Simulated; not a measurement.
# Electron transmission: C chain with one S atom in line

The transmission of a C chain with one S atom in line, at zero bias (PBE). The grey steps count the channels that the perfect lead has open at each energy, the most that could pass. The atoms stand where they were built, without relaxation. Both spins are treated alike.

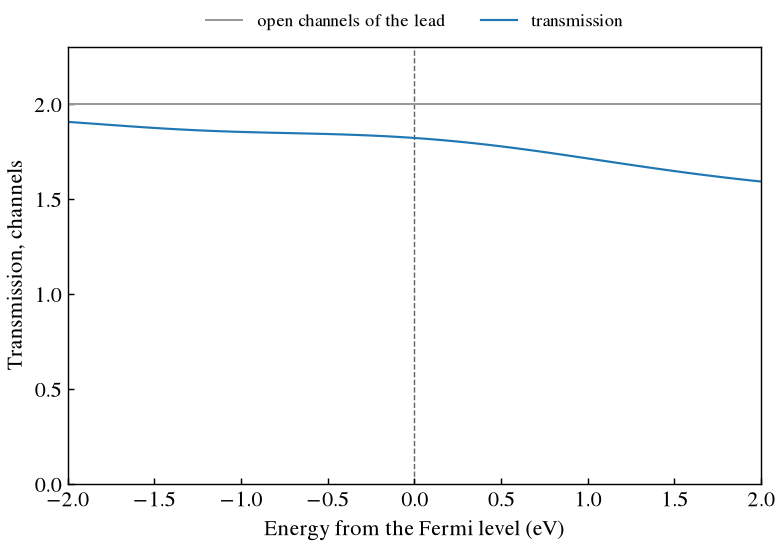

At the Fermi level the lead offers two channels for each spin, of which 1.82 get through. That makes a conductance of 1.82 G₀ (G₀ = 2e²/h). The leads are straight, evenly spaced chains, which a free chain of such atoms needn't be.

Values given without a source come from calculations.

Run time: 85 s on 1 thread of Intel Xeon Platinum 8259CL at 2.50GHz (Skylake/Cascade Lake), shared host (SCF and transmission, PBE, C16S, 17 atoms, k-mesh 1×1×3, cutoff 420 eV).
